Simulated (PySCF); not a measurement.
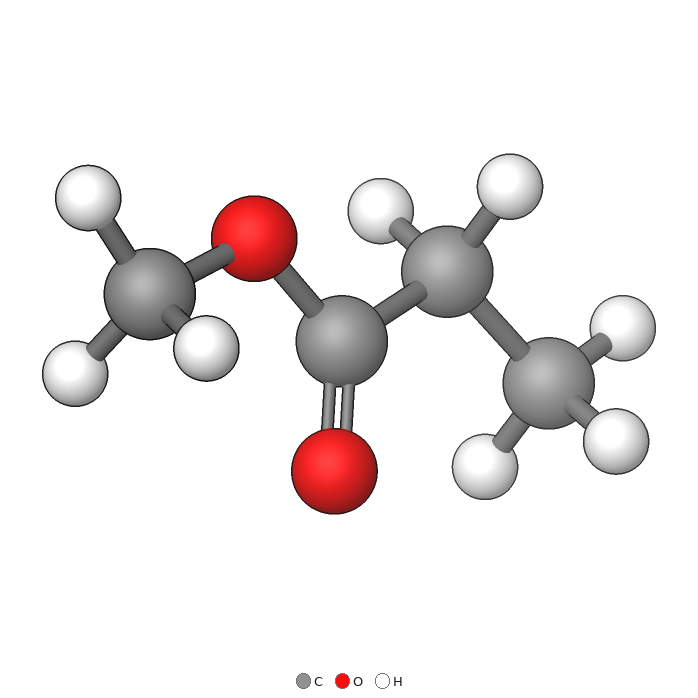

A ball-and-stick model of a molecule.

Give the formula.

C4H8O2, 14 atoms: 4 carbon, 8 hydrogen and 2 oxygen.

What is the point group of this geometry?

Cs.

More results for the same structure follow; atom numbers are the same in all pictures, views and colours differ. Computed geometry: PBE0-D3(BJ)/def2-TZVP optimisation. No frequency run is at hand to confirm it as a minimum.

### Shape

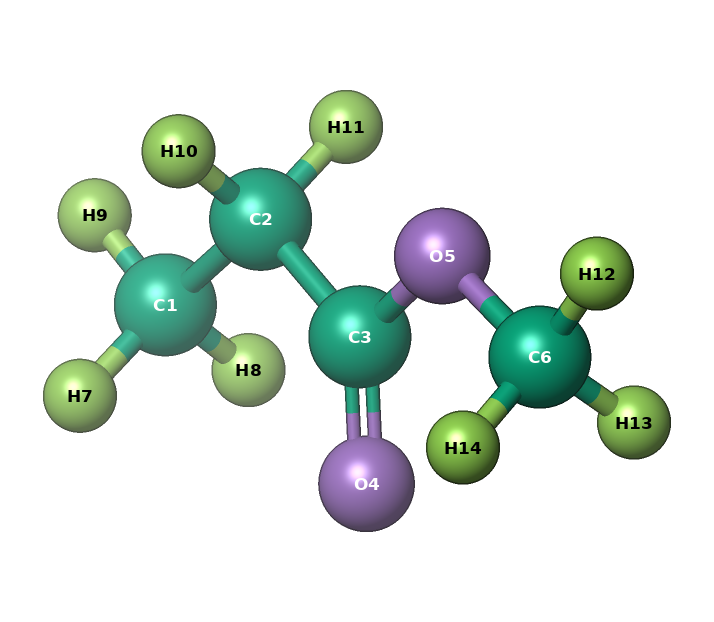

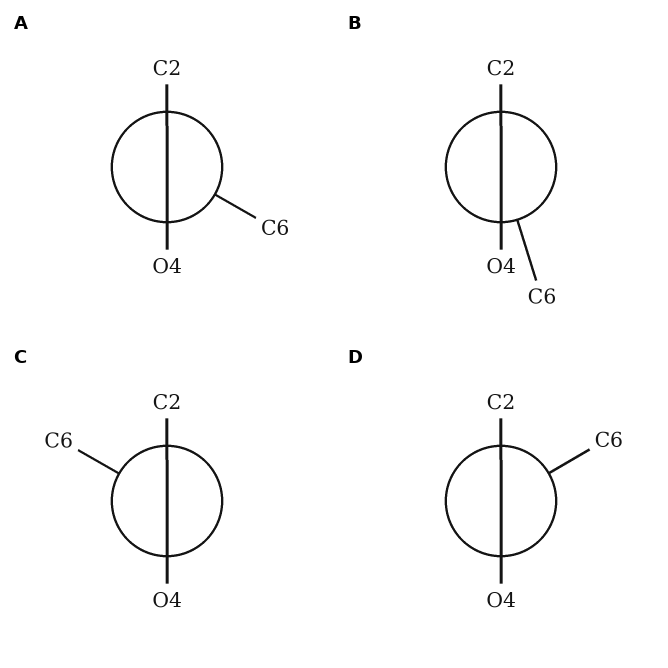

Distant atoms are faded towards the background colour. Bonds that would overlap in a projection are set slightly apart. No frequency run is at hand to confirm it as a minimum.

Which Newman projection shows the view along C3–O5, with C3 in front?

B. The torsion angle O4–C3–O5–C6 is 0°, synperiplanar (eclipsed).

### Dipole moment

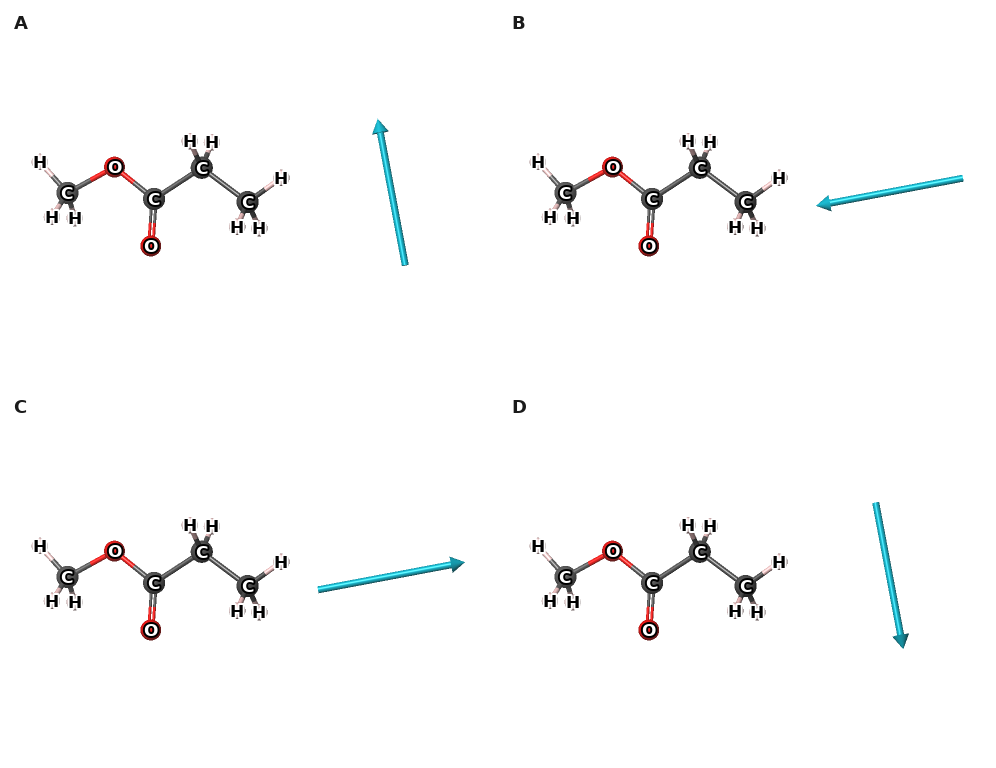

The same molecule four times, each with an arrow. No frequency run is at hand to confirm it as a minimum. Method: ωB97X-D/pcSseg-2, gas phase (PySCF 2.14.0).

Which arrow points along the dipole moment, from the negative to the positive end?

A. The dipole moment is 1.80 D.

### Quadrupole coupling

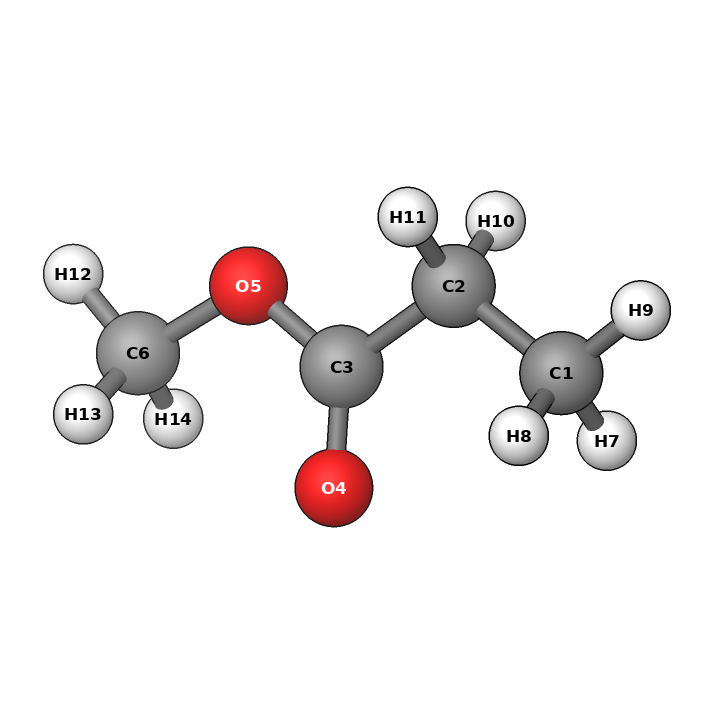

No frequency run is at hand to confirm it as a minimum. Electric field gradients from the ground-state density, PBE0/pcSseg-2 (PySCF 2.14.0), non-relativistic apart from any core potentials.

Give the largest field-gradient component, the quadrupole coupling constant and the asymmetry for 17O at O4 (Q = −25.6 mb), 17O at O5 (Q = −25.6 mb), 2H at H7 (Q = 2.86 mb), 2H at H9 (Q = 2.86 mb).

```tsv
atom	V_zz (a.u.)	e²qQ/h (MHz)	η
O4	−1.597	9.60	0.24
O5	1.669	−10.04	0.42
H7	0.286	0.192	0.04
H9	0.287	0.193	0.03
```

### Bond orders

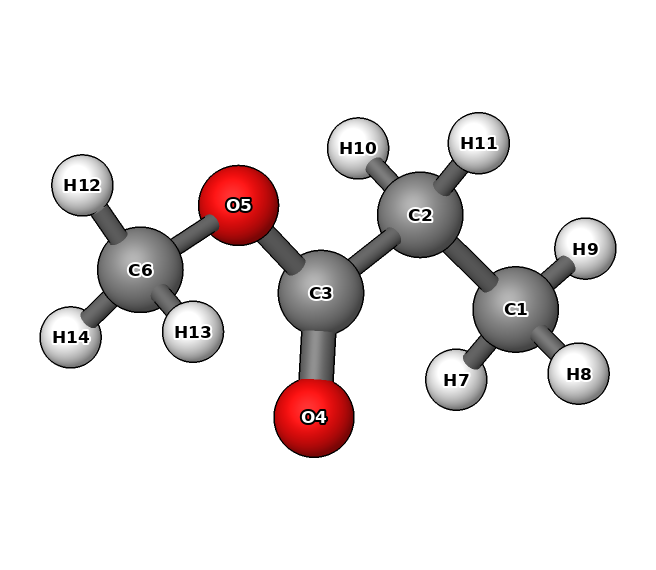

The thickness of each stick grows with its Mayer bond order. No frequency run is at hand to confirm it as a minimum. Computed with PBE0/pcSseg-2 (PySCF 2.14.0).

List the Mayer bond orders of C1–C2, C1–H7, C1–H9, C2–C3, C2–H10, C3–O4, C3–O5, O5–C6, C6–H12, C6–H13 (one bond of each equivalent set).

```tsv
bond	Mayer order	length (Å)
C1–C2	1.01	1.514
C1–H7	0.99	1.091
C1–H9	1.00	1.091
C2–C3	0.96	1.503
C2–H10	0.98	1.095
C3–O4	1.95	1.201
C3–O5	1.13	1.341
O5–C6	0.87	1.423
C6–H12	0.99	1.088
C6–H13	1.00	1.091
```

### Excitation

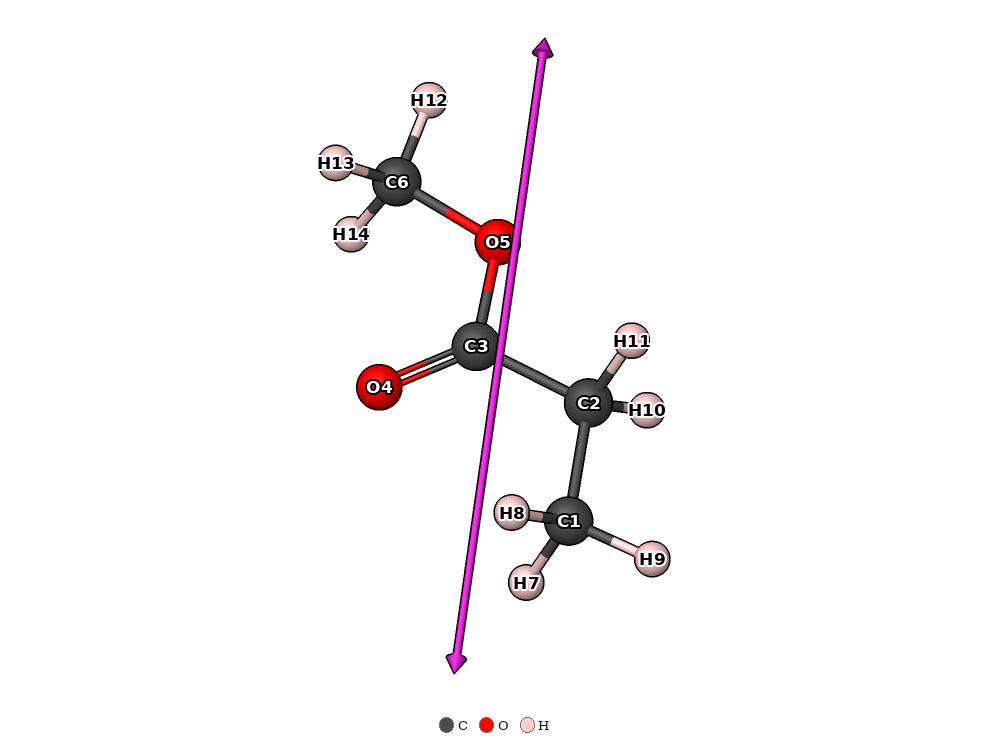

The double arrow shows the direction of the transition dipole to excited singlet state 7 (its length means nothing). No frequency run is at hand to confirm it as a minimum. Properties computed with TDDFT CAM-B3LYP/aug-cc-pVTZ, vertical, gas phase, core orbitals frozen in the response (PySCF 2.14.0).

How is the transition polarised?

Nearly parallel to the C1–C2 bond.

Where does the transition lie, and how strong is it?

8.22 eV (151 nm), oscillator strength 0.052, of mixed character, with the largest part HOMO−1 → LUMO+8 (weight 0.35); transition dipole 1.29 D.

Wall time of the runs with 14 atoms in the input: PBE0/pcSseg-2 NMR shielding, 38 s; wB97X-D/pcSseg-2 NMR shielding, 44 s; TDDFT CAM-B3LYP/aug-cc-pVTZ, 98 s; PBE0-D3(BJ)/def2-TZVP geometry optimisation, 4.1 min. They ran on 2 threads of AMD EPYC or AMD EPYC 7R43. Each time covers all that its run computed. The hosts were shared with other jobs, which can slow a run.
